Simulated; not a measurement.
## Ligand exchange: GeH(CH3)2Br + CH3Na → GeH(CH3)3 + NaBr

Species: GeH(CH3)2Br, singlet; CH3Na `[CH3][Na]`, singlet; GeH(CH3)3, singlet; NaBr, singlet. The partners trade Br for CH3: Ge–Br and Na–CH3 bonds give way to Ge–CH3 and Na–Br.

Shapes, held fixed at every level: PBE0-D4/def2-TZVP. Programs: an electronic-structure code. Electronic energies: no zero-point or thermal term.

```
              level                    kind  ΔE (kJ/mol)  less CCSD(T)/def2-TZVPP
  PBE-D4/def2-TZVPP                     GGA       -167.8                    +23.2
B3LYP-D4/def2-TZVPP           global hybrid       -178.6                    +12.4
 PBE0-D4/def2-TZVPP           global hybrid       -186.3                     +4.7
 wB97X-V/def2-TZVPP  range-separated hybrid       -196.2                     -5.2
     MP2/def2-TZVPP     perturbation theory       -190.8                     +0.2
    CCSD/def2-TZVPP   coupled cluster or CI       -196.2                     -5.2
 CCSD(T)/def2-TZVPP   coupled cluster or CI       -191.0                      0.0
```

The highest level, CCSD(T)/def2-TZVPP, gives ΔE = -191.0 kJ/mol; the levels span -196.2 to -167.8. The column of differences is taken from that level and isn't an error. No measured value is set beside it here. Relativity is left out for Br, Ge. Outer-core shells of Br, Ge, Na are correlated in most correlated rows, in sets that cover them unevenly.

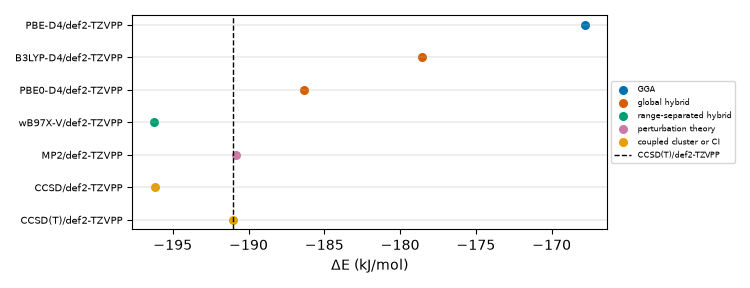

The values of the table, level by level.

Run times: 23 timed runs behind this (inputs of 2 to 14 atoms) took 0.65 s to 2.8 min of wall time each (median 2.6 s), on 2 to 4 threads of AMD EPYC 7R13 or Intel Xeon Platinum 8488C, plus one NVIDIA H100 GPU for one of the runs. The hosts and some GPUs were shared, and the program was a development build.
